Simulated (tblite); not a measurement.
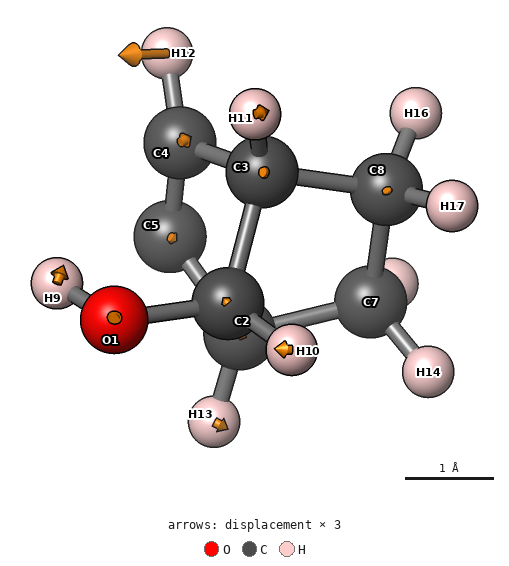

This is a relaxation of C7H9O (multiplicity 2). The starting structure is drawn; orange arrows show the displacements, 3 times their true length. The two geometries are superimposed by the best rigid fit.

The picture is a ball-and-stick view, seen at a tilt.

These are results of tblite 0.8.0, GFN2-xTB geometry optimisation, gas phase, not measurements. 

### Atoms of which element are displaced furthest, and by how much?

Hydrogen: up to 0.25 Å, against 0.06 Å for carbon.

### What did the optimiser do to the structure, and how much energy did it gain?

An H atom moves most after the best rigid fit: 0.25 Å. Largest moves by element: H 0.25 Å, C 0.06 Å, O 0.05 Å. Near-neighbour distances that change, for instance: C–O 1.427 → 1.388 Å, C–C 1.573 → 1.542 Å, C–C 1.285 → 1.314 Å, C–H 1.096 → 1.072 Å. Bond angles that change, for instance: C–C–H 124.7° → 130.8°, O–C–C 113.9° → 116.3°, O–C–H 108.0° → 105.7°. The energy falls by 5.42 kcal/mol in 35 geometry steps.

Time and hardware: the GFN2-xTB geometry optimisation behind this (17 atoms in its input) needed 0.21 s of wall time on one thread of Arm Neoverse V1, with a peak memory of 0.18 GiB. The host was shared, so the time is rough.
